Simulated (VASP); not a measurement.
# InSb (F-43m) under biaxial strain in the (001) plane

Wanted: the response of InSb to biaxial strain in the (001) plane, as a table, with a fit that predicts a row left out.

Method: PBEsol; plane waves and PAW (In_d, Sb), in the first sound run; inputs show where later runs differ, in VASP 6.6.1.

**1. The structure**

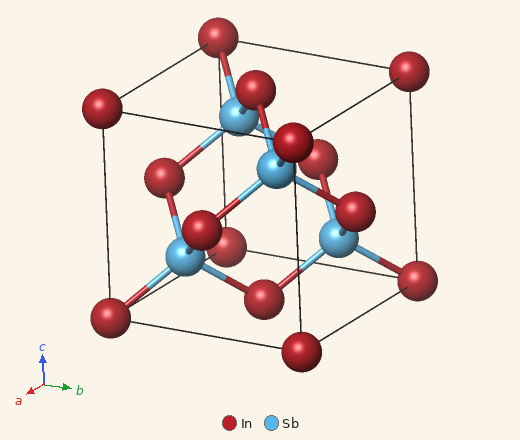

The starting structure, seen slightly off an axis (indium red, antimony blue). This picture shows the conventional cell, with its axes. Bonds to atoms that aren't drawn are left out. Some periodic images of atoms are drawn too.

**2. Relax the crystal, PBEsol**

The series starts from the cell that this level prefers, so that zero strain is near zero stress.

This step took 2 runs in a row; the last is shown.

Level: PBEsol; plane waves and PAW (In_d, Sb).

Input file INCAR:

```
SYSTEM = InSb
PREC = Accurate
ENCUT = 450
EDIFF = 1E-07
NELM = 120
ISMEAR = 0
SIGMA = 0.02
LREAL = .FALSE.
ALGO = Normal
GGA = PS
NBANDS = 15
LASPH = .TRUE.
LORBIT = 11
LWAVE = .FALSE.
LCHARG = .FALSE.
KPAR = 24
IBRION = 2
NSW = 40
ISIF = 3
EDIFFG = -0.005
POTIM = 0.4
```

Input file POSCAR:

```
InSb
1.0
    0.0000000000      3.2608859947      3.2608859947
    3.2608859947      0.0000000000      3.2608859947
    3.2608859947      3.2608859947      0.0000000000
In Sb
1 1
Direct
    0.0000000000      0.0000000000      0.0000000000
    0.2500000000      0.2500000000      0.2500000000
```

Input file KPOINTS:

```
Automatic mesh
0
Gamma
8 8 8
0 0 0
```

Potentials, in the order of the species: In_d and Sb (PBE family, release 64).

On the command line:

```console
$ mpirun -np 24 vasp_std
```

What it wrote:

```text
[banner, memory and clock lines left out]
running   24 mpi-ranks, on    1 nodes
[...]
|                                                                             |
|           W    W    AA    RRRRR   N    N  II  N    N   GGGG   !!!           |
|           W    W   A  A   R    R  NN   N  II  NN   N  G    G  !!!           |
|           W    W  A    A  R    R  N N  N  II  N N  N  G       !!!           |
|           W WW W  AAAAAA  RRRRR   N  N N  II  N  N N  G  GGG   !            |
|           WW  WW  A    A  R   R   N   NN  II  N   NN  G    G                |
|           W    W  A    A  R    R  N    N  II  N    N   GGGG   !!!           |
|                                                                             |
|     For optimal performance we recommend to set                             |
|       NCORE = 2 up to number-of-cores-per-socket                            |
|     NCORE specifies how many cores store one orbital (NPAR=cpu/NCORE).      |
|     This setting can greatly improve the performance of VASP for DFT.       |
[...]
|     You enforced a specific xc type in the INCAR file but a different       |
|     [... a line on the potential file left out ...]
|     I HOPE YOU KNOW WHAT YOU ARE DOING!                                     |
|                                                                             |

 LDA part: xc-table for (Slater+PW92), standard interpolation
 POSCAR, INCAR and KPOINTS ok, starting setup
[...]
entering main loop
       N       E                     dE             d eps       ncg     rms          rms(c)
DAV:   1     0.109302008063E+03    0.10930E+03   -0.73916E+03   870   0.106E+03
DAV:   2    -0.525982123723E+00   -0.10983E+03   -0.10683E+03   919   0.277E+02
DAV:   3    -0.763874222150E+01   -0.71128E+01   -0.70817E+01  1108   0.755E+01
DAV:   4    -0.782722606800E+01   -0.18848E+00   -0.18838E+00  1080   0.143E+01
[...]
DAV:  11    -0.769585218258E+01   -0.21065E-04   -0.36290E-05   975   0.516E-02    0.226E-02
DAV:  12    -0.769585279660E+01   -0.61402E-06   -0.13049E-06  1070   0.963E-03    0.597E-03
DAV:  13    -0.769585275077E+01    0.45829E-07   -0.60730E-07  1024   0.604E-03
   1 F= -.76958528E+01 E0= -.76958226E+01  d E =-.769585E+01
[...]
reached required accuracy - stopping structural energy minimisation
```

Run time: 7.4 s. Hardware: 24 MPI ranks of Intel Xeon Platinum 8488C (Sapphire Rapids), shared host; peak memory 4.9 GiB.

Lines that name or quote the potential files are left out of all logs, and their timing lines are given in words.

OUTCAR, selected parts (step 2):

```text
  Total       -0.0015933     -0.0015933     -0.0015933      0.0000000      0.0000000     -0.0000000
  in kB       -0.0368111     -0.0368111     -0.0368111      0.0000000      0.0000000     -0.0000000
  external PRESSURE =      -0.0368111 kB  Pullay stress =       0.0000000 kB

 POSITION                                       TOTAL-FORCE (eV/Angst)
 -----------------------------------------------------------------------------------
      0.00000      0.00000      0.00000         0.000000      0.000000      0.000000
      1.63044      1.63044      1.63044        -0.000000     -0.000000     -0.000000
 -----------------------------------------------------------------------------------
    total drift:                               -0.000000     -0.000000     -0.000000

  FREE ENERGIE OF THE ION-ELECTRON SYSTEM (eV)
  ---------------------------------------------------
  free  energy   TOTEN  =        -7.6958527508 eV

  energy  without entropy=       -7.6957924921  energy(sigma->0) =       -7.69582262

 reached required accuracy - stopping structural energy minimisation

[... 3 further parts left out ...]
[key lines of the parts left out:]
E-fermi :   4.7638
```

This run gave:

- energy(sigma→0) of the program: -7.6958 eV
- stress, compression positive: xx, yy, zz 0.00, 0.00, 0.00 GPa
- volume: 69.348 Å³
- ionic steps: 1

**3. Strain along the normal, PBEsol**

One member in full: the plane is strained by -2 %, and the strain along the normal is moved by secant steps until the normal stress is under 0.012 GPa or five steps are spent; the atoms relax at each step.

This step took 2 runs, each at a new trial strain with the atoms of the one before; the last is shown.

Level: PBEsol; plane waves and PAW (In_d, Sb); cell typed or built by script.

INCAR, as its differences from that of step 2:

```diff
@@ -15,7 +15,7 @@
 LCHARG = .FALSE.
-KPAR = 24
-IBRION = 2
-NSW = 40
-ISIF = 3
-EDIFFG = -0.005
-POTIM = 0.4
+KPAR = 6
+IBRION = 1
+NSW = 25
+ISIF = 2
+EDIFFG = -0.004
+POTIM = 0.3
```

Input file POSCAR:

```
InSb
1.0
    0.0000000000      3.1956682750      3.3318236650
    3.1956682750      0.0000000000      3.3318236650
    3.1956682750      3.1956682750      0.0000000000
In Sb
1 1
Direct
    0.0000000000      0.0000000000      0.0000000000
    0.2500000000      0.2500000000      0.2500000000
```

KPOINTS is that of step 2.

On the command line:

```console
$ mpirun -np 6 vasp_std
```

What it wrote:

```text
[banner, memory and clock lines left out]
running    6 mpi-ranks, on    1 nodes
[...]
[... a notice as in an earlier step ...]

 [... a notice as in an earlier step ...]

 LDA part: xc-table for (Slater+PW92), standard interpolation
 POSCAR, INCAR and KPOINTS ok, starting setup
[...]
entering main loop
       N       E                     dE             d eps       ncg     rms          rms(c)
DAV:   1     0.107643713840E+03    0.10764E+03   -0.73562E+03  1770   0.108E+03
DAV:   2    -0.919771229588E+00   -0.10856E+03   -0.10562E+03  1924   0.274E+02
DAV:   3    -0.764145400017E+01   -0.67217E+01   -0.66938E+01  2288   0.737E+01
DAV:   4    -0.782136408121E+01   -0.17991E+00   -0.17987E+00  2157   0.143E+01
[...]
DAV:  12    -0.768543234297E+01   -0.66596E-06   -0.14011E-06  2250   0.987E-03    0.601E-03
DAV:  13    -0.768543221483E+01    0.12814E-06   -0.57392E-07  2106   0.635E-03    0.363E-03
DAV:  14    -0.768543215873E+01    0.56099E-07   -0.43866E-08  1851   0.166E-03
   1 F= -.76854322E+01 E0= -.76854101E+01  d E =-.768543E+01
 BRION: g(F)=  0.515E-48 g(S)=  0.000E+00
 reached required accuracy - stopping structural energy minimisation
```

Run time: 18 s. Hardware: 6 MPI ranks; peak memory 1.2 GiB.

OUTCAR, selected parts (step 3):

```text
  Total        0.5259914      0.5259914     -0.0024389      0.0000000      0.0000000      0.0000000
  in kB       12.3837976     12.3837976     -0.0574200      0.0000000      0.0000000      0.0000000
  external PRESSURE =       8.2367251 kB  Pullay stress =       0.0000000 kB

 POSITION                                       TOTAL-FORCE (eV/Angst)
 -----------------------------------------------------------------------------------
      0.00000      0.00000      0.00000         0.000000      0.000000      0.000000
      1.59783      1.59783      1.66591        -0.000000     -0.000000      0.000000
 -----------------------------------------------------------------------------------
    total drift:                               -0.000000     -0.000000     -0.000000

  FREE ENERGIE OF THE ION-ELECTRON SYSTEM (eV)
  ---------------------------------------------------
  free  energy   TOTEN  =        -7.6854321587 eV

  energy  without entropy=       -7.6853880814  energy(sigma->0) =       -7.68541012

[... 1 part as in an earlier step ...]

[... 3 further parts left out ...]
[key lines of the parts left out:]
E-fermi :   5.0278
```

This run gave:

```
energy(sigma→0) of the program : -7.6854 eV
stress, compression positive   : xx, yy, zz 1.24, 1.24, -0.01 GPa
ionic steps                    : 1
```

**4. Band edges, HSE06 with spin-orbit coupling**

Short lines in KPOINTS_OPT sample the zone centre along and across the axis, for masses, and the other valleys.

Level: HSE06, spin-orbit coupling; plane waves and PAW (In_d, Sb); cell typed or built by script.

Input file INCAR:

```
SYSTEM = InSb
PREC = Accurate
ENCUT = 450
EDIFF = 1E-06
NELM = 100
ISMEAR = 0
SIGMA = 0.02
LREAL = .FALSE.
ALGO = Normal
LHFCALC = .TRUE.
AEXX = 0.25
GGA = PE
HFSCREEN = 0.2
LASPH = .TRUE.
LNONCOLLINEAR = .TRUE.
MAGMOM = 0 0 0 0 0 0
NBANDS = 28
GGA_COMPAT = .FALSE.
LSORBIT = .TRUE.
PRECFOCK = Fast
LWAVE = .FALSE.
LCHARG = .FALSE.
KPAR = 6
```

POSCAR is that of step 3.

Input file KPOINTS:

```
Automatic mesh
0
Gamma
4 4 4
0 0 0
```

Input file KPOINTS_OPT:

```
Line mode
6
Line-mode
Reciprocal
  0.00000000   0.00000000   0.00000000
  0.02651381   0.02651381   0.00000000

  0.00000000   0.00000000   0.00000000
  0.00000000  -0.02543032  -0.02543032

  0.31000000   0.31000000   0.00000000
  0.50000000   0.50000000   0.00000000

  0.00000000   0.31000000   0.31000000
  0.00000000   0.50000000   0.50000000

  0.45000000   0.45000000   0.45000000
  0.50000000   0.50000000   0.50000000

  0.45000000   0.00000000   0.00000000
  0.50000000   0.00000000   0.00000000

  0.42500000   0.42500000   0.00000000
  0.42500000   0.45043032   0.02543032

  0.50000000   0.50000000   0.50000000
  0.48201805   0.51798195   0.50000000
```

On the command line:

```console
$ mpirun -np 6 vasp_ncl
```

What it wrote:

```text
[banner, memory and clock lines left out]
running    6 mpi-ranks, on    1 nodes
[...]
[... a notice as in an earlier step ...]

 LDA part: xc-table for (Slater+PW92), standard interpolation
 found WAVECAR, reading the header
 POSCAR, INCAR and KPOINTS ok, starting setup
[...]
reading WAVECAR
 the WAVECAR file was read successfully
 initial charge from wavefunction
 entering main loop
       N       E                     dE             d eps       ncg     rms          rms(c)
DAV:   1    -0.842723596925E+01   -0.84272E+01   -0.22305E+00  1204   0.143E+01    0.188E+01
DAV:   2    -0.844782802122E+01   -0.20592E-01   -0.68282E-02  1068   0.238E+00    0.122E+01
DAV:   3    -0.844659945810E+01    0.12286E-02   -0.67777E-03  1296   0.104E+00    0.784E+00
DAV:   4    -0.844595888193E+01    0.64058E-03   -0.51390E-04  1064   0.312E-01    0.472E+00
[...]
DAV:  13    -0.844589862575E+01   -0.24031E-05   -0.10313E-07   536   0.319E-03    0.450E-02
DAV:  14    -0.844590005999E+01   -0.14342E-05   -0.53612E-08   472   0.233E-03    0.265E-02
DAV:  15    -0.844590087488E+01   -0.81489E-06   -0.29400E-08   472   0.175E-03
   1 F= -.84459009E+01 E0= -.84459009E+01  d E =-.210397E-11  mag=    -0.0000     0.0000    -0.0000
 Start KPOINTS_OPT (optional k-point list driver)
k-point batch [1-16\48]
       N       E                     dE             ncg
DAV:   1     0.114864963484E+04   -0.55663E+03      896
DAV:   2    -0.140646570090E+04   -0.25551E+04      936
DAV:   3    -0.168718427960E+04   -0.28072E+03     1136
DAV:   4    -0.170603048212E+04   -0.18846E+02     1024
DAV:   5    -0.170672059381E+04   -0.69011E+00     1304
DAV:   6    -0.170673456165E+04   -0.13968E-01     1172
DAV:   7    -0.170673490151E+04   -0.33985E-03     1288
DAV:   8    -0.170673490977E+04   -0.82615E-05     1064
DAV:   9    -0.170673491000E+04   -0.23165E-06      632
[...]
k-point batch [33-48\48]
       N       E                     dE             ncg
DAV:   1     0.922433598730E+03   -0.60410E+04      896
DAV:   2    -0.160580790423E+04   -0.25282E+04      936
DAV:   3    -0.186656895088E+04   -0.26076E+03     1048
DAV:   4    -0.187796625348E+04   -0.11397E+02     1088
DAV:   5    -0.187854365924E+04   -0.57741E+00     1392
DAV:   6    -0.187855321792E+04   -0.95587E-02     1168
DAV:   7    -0.187855359933E+04   -0.38141E-03     1368
DAV:   8    -0.187855360699E+04   -0.76595E-05     1156
DAV:   9    -0.187855360720E+04   -0.20639E-06      720
```

It took 32 min on 6 MPI ranks; peak memory 2.8 GiB; 3.1 h of CPU time.

OUTCAR, selected parts (step 4):

```text
  LATTYP: Found a body centered tetragonal cell.
 ALAT       =     4.5193574154
 C/A-ratio  =     1.4744678762

 Subroutine GETGRP returns: Found  8 space group operations
 (whereof  8 operations were pure point group operations)

The static configuration has the point symmetry D_2d.

 Found     16 irreducible k-points:

   k-points           NKPTS =     16   k-points in BZ     NKDIM =     64   number of bands    NBANDS=     28

   dimension x,y,z NGX =    32 NGY =   32 NGZ =   32
   dimension x,y,z NGXF=    64 NGYF=   64 NGZF=   64

   ENCUT  =  450.0 eV  33.07 Ry    5.75 a.u.   7.99  7.99  7.82*2*pi/ulx,y,z

   NELECT =      18.0000    total number of electrons

  exchange ACFDT corr.  =         0.00000000  see jH, gK, PRB 81, 115126

 E-fermi :   5.1792

 k-point     1 :       0.0000    0.0000    0.0000
  band No.  band energies     occupation
    ...
     14       4.1869      1.00000
     15       4.8778      1.00000
     16       4.8778      1.00000
     17       5.0183      1.00000
     18       5.0183      1.00000
     19       5.2646      0.00000
     20       5.2646      0.00000
     21       8.0891      0.00000
     22       8.0891      0.00000
     23       8.4706      0.00000
    ...

 k-point     2 :       0.2500    0.0000    0.0000
  band No.  band energies     occupation
    ...
     14       0.8960      1.00000
     15       3.7951      1.00000
     16       3.8030      1.00000
     17       4.3190      1.00000
     18       4.3274      1.00000
     19       6.2367      0.00000
     20       6.2383      0.00000
     21       9.0036      0.00000
     22       9.0067      0.00000
     23       9.2572      0.00000
    ...

 POSITION                                       TOTAL-FORCE (eV/Angst)
 -----------------------------------------------------------------------------------
      0.00000      0.00000      0.00000        -0.000000      0.000000     -0.000000
      1.59783      1.59783      1.66591         0.000000     -0.000000      0.000000
 -----------------------------------------------------------------------------------
    total drift:                               -0.000000     -0.000017     -0.000004

  FREE ENERGIE OF THE ION-ELECTRON SYSTEM (eV)
  ---------------------------------------------------
  free  energy   TOTEN  =        -8.4459008749 eV

  energy  without entropy=       -8.4459008749  energy(sigma->0) =       -8.44590087

 Spin-Orbit-Coupling matrix elements
 Ion:    1  E_soc:     -0.0691011
 Ion:    2  E_soc:     -0.1163328

[... 1 part as in an earlier step ...]

[... 7 further parts left out ...]
```

Read from the output:

- energy(sigma→0) of the program: -8.4459 eV

**5. The table**

Hybrid runs start from orbitals of a short PBEsol run, not shown.

The other members went through these steps as far as the tables show, with the same cutoff and, step by step, the same mesh; 29 runs are not shown. The session took 23 core hours (wall time by ranks) on a shared machine.

| in-plane strain (%) | strain along the normal (%) | in-plane stress, tension positive (GPa) | energy above the unstrained row (meV/atom) |
| --- | --- | --- | --- |
| -2.000 | 2.175 | -1.238 | 5.206 |
| -1.000 | 1.085 | -0.596 | 1.248 |
| -0.500 | 0.549 | -0.285 | 0.296 |
| 0 | 0.000 | 0.004 | 0.000 |
| 0.500 | -0.593 | 0.264 | 0.263 |
| 1.000 | -1.144 | 0.542 | 1.121 |
| 2.000 | -2.254 | 1.075 | 4.618 |

Slopes at zero strain, from cubics through all rows: strain ratio -1.124, stress over strain 56 GPa. For a cubic crystal strained in (001) the ratio is −2C₁₂/C₁₁.

Band edges at HSE06 with spin-orbit coupling, counted from the valence-band top at Γ, spin-orbit pairs averaged, with one row partly withheld:

| in-plane strain (%) | gap (eV) | conduction band at Γ (eV) | Δ or X valley along z (eV) | Δ or X valley along x (eV) | L valley along [111] (eV) | L valley along [-111] (eV) | second valence level below the top (eV) | third valence level below the top (eV) |
| --- | --- | --- | --- | --- | --- | --- | --- | --- |
| -2.000 | 0.246 | 0.246 | 1.698 | 1.383 | 0.861 | 0.861 | 0.141 | 0.831 |
| -1.000 | ? | ? | 1.645 | 1.487 | 0.898 | 0.898 | 0.072 | 0.773 |
| -0.500 | 0.223 | 0.223 | 1.617 | 1.538 | 0.911 | 0.911 | 0.037 | 0.750 |
| 0 | 0.213 | 0.213 | 1.588 | 1.588 | 0.921 | 0.921 | 0.000 | 0.729 |
| 0.500 | 0.166 | 0.166 | 1.518 | 1.601 | 0.891 | 0.891 | 0.039 | 0.749 |
| 1.000 | 0.115 | 0.115 | 1.450 | 1.612 | 0.858 | 0.858 | 0.076 | 0.770 |

Conduction masses, in electron masses:

| in-plane strain (%) | conduction mass at Γ, across it | L [111] mass, longitudinal | L [111] mass, transverse along [1-10] |
| --- | --- | --- | --- |
| -2.000 | 0.023 | 1.595 | 0.106 |
| -1.000 | 0.022 | 1.646 | 0.102 |
| -0.500 | 0.021 | 1.664 | 0.100 |
| 0 | 0.021 | 1.683 | 0.099 |
| 0.500 | 0.020 | 1.680 | 0.097 |
| 1.000 | 0.019 | 1.653 | 0.096 |

**6. Working out the slope**

The quantity to fit is the conduction level at Γ above the mean of the three top valence levels at HSE06 with spin-orbit coupling: 0.570, 0.486, 0.456, 0.428, 0.397 eV in the rows shown.

A least-squares parabola through the 5 rows shown, with e the strain in %: E = − 6.98e-4 e² − 0.05830 e + 0.4565 (eV), r.m.s. residual 5.8e-4 eV.

For the withheld row, e = -1, the fit gives 0.5141 eV.

**7. Prediction against calculation**

The calculation gives 0.5152 eV, so the prediction is 0.0011 eV too low.

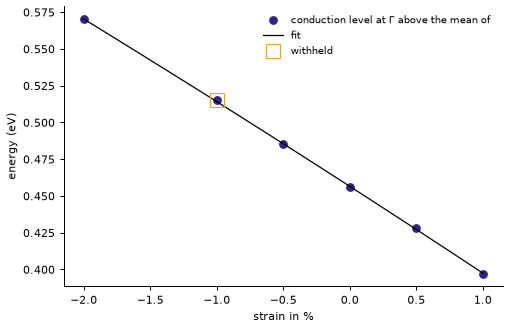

The rows, the fit and the withheld row.

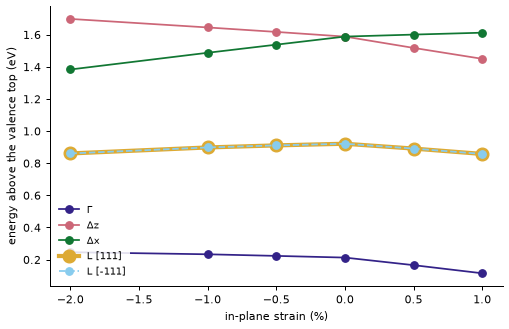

Conduction valleys at HSE06 with spin-orbit coupling.

**8. Results**

```yaml
ratio_of_normal_to_in_plane_strain: -1.124
biaxial_modulus: 56 GPa
gap_of_the_unstrained_cell_hse06_with_spin_orbit_coupling: 0.21 eV
slope_at_zero_strain_of_the_conduction_level_at_gamma_above_the_mean_of_the_three_top_valence_levels_hse06_with_spin_orbit_coupling: -58 meV per %
error_of_the_predicted_row: -1.1 meV
```

In words: As a check, the curvature of the energy gives 54 GPa for the same modulus (energy per volume = M × strain²), 3 % from the slope of the stress. At HSE06 with spin-orbit coupling the lowest conduction valley is Γ throughout, and the gap runs between 0.12 and 0.25 eV. At HSE06 with spin-orbit coupling the gap falls under 0.05 eV in some or all rows, where bands may have changed order, so 1 row at and beyond those points is left out of its table. The gap at PBEsol is under 0.05 eV in some or all rows and is left out; the elastic columns come from such cells and can be uneven. Hole masses are left out throughout, since the top bands are degenerate or cross in many series; of conduction masses, those of the Γ, L and (for Si and Ge under (001) strain) Δ valleys are kept where they change by under an eighth between rows. HSE06 ran on a coarser mesh than the semilocal levels. Δ or X levels are the lowest on their line, refined by a parabola unless they lie at X; the gap is read from all points sampled and can differ from the lowest valley by some meV, or by tens of meV where strain moves the valence top off Γ. Temperature, zero-point motion and excitons are left out.

[Lines on the potential files, build, host, timing and source positions are cut from VASP's logs without a mark.]

[Logs are printed without paths, hosts, clocks, repeated set-up lines and the standing remarks that a program may print on its own settings, such as how far it seeks lower states.]

[Hosts, paths, dates, database ids (printed as entryN), source tags and the programs' standing remarks are cut or masked in the printed files.]

[In band tables of VASP the shares of atoms and orbitals are scaled to a sum of 1 inside the atoms' spheres.]
